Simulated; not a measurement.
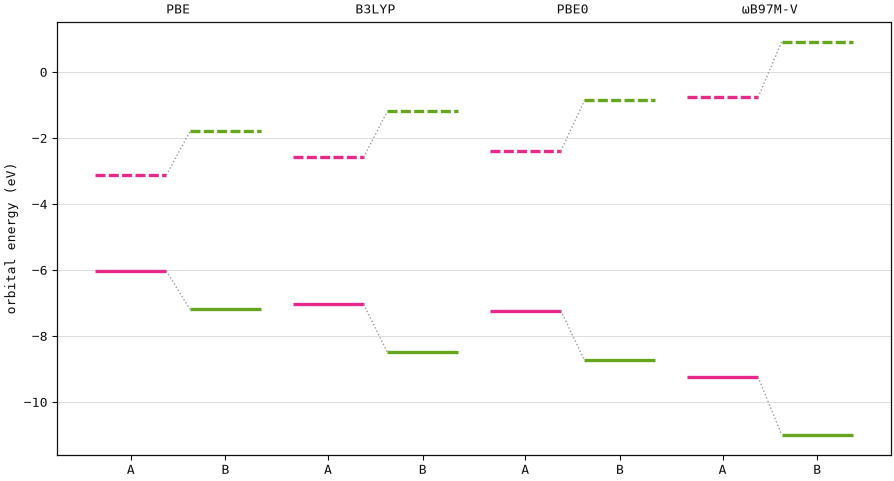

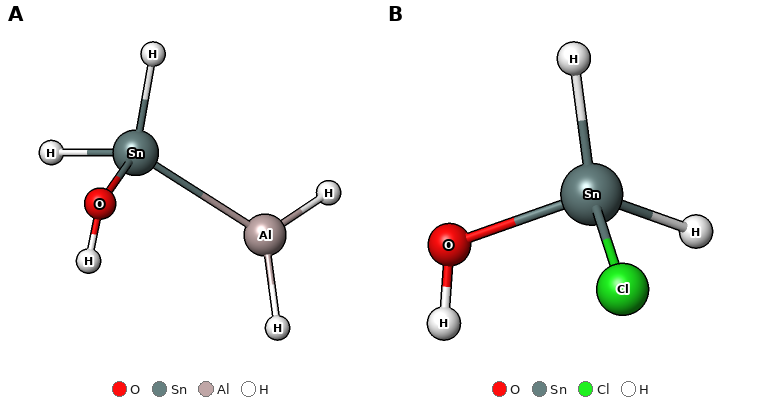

One change: A, AlSnH₅O (SMILES [OH][SnH2][AlH2]), becomes B, SnH₃OCl (SMILES [OH][SnH2][Cl]). AlH₂ on Sn is replaced by Cl. HOMO (solid) and LUMO (dashed) computed in def2-TZVPP at PBE0-D4/def2-TZVP geometries, both minima by their frequencies, gas phase. Empty levels above zero depend strongly on the basis.

What does the change do to HOMO and LUMO?

Answer. PBE: the HOMO falls by 1.16 eV, the LUMO rises by 1.32 eV, and the separation goes from 2.90 to 5.39 eV. B3LYP: the HOMO falls by 1.44 eV, the LUMO rises by 1.39 eV, and the separation goes from 4.45 to 7.29 eV. PBE0: the HOMO falls by 1.50 eV, the LUMO rises by 1.53 eV, and the separation goes from 4.84 to 7.87 eV. ωB97M-V: the HOMO falls by 1.76 eV, the LUMO rises by 1.69 eV, and the separation goes from 8.47 to 11.91 eV.

Do the functionals agree on the effect?

Answer. They agree on the direction for both levels; the HOMO shift lies between −1.76 and −1.16 eV and the LUMO shift between 1.32 and 1.69 eV, while the separations themselves differ by up to 6.5 eV between functionals.

Caveats: core potentials past krypton; spin-orbit coupling is left out, and with Sn it can shift these values.
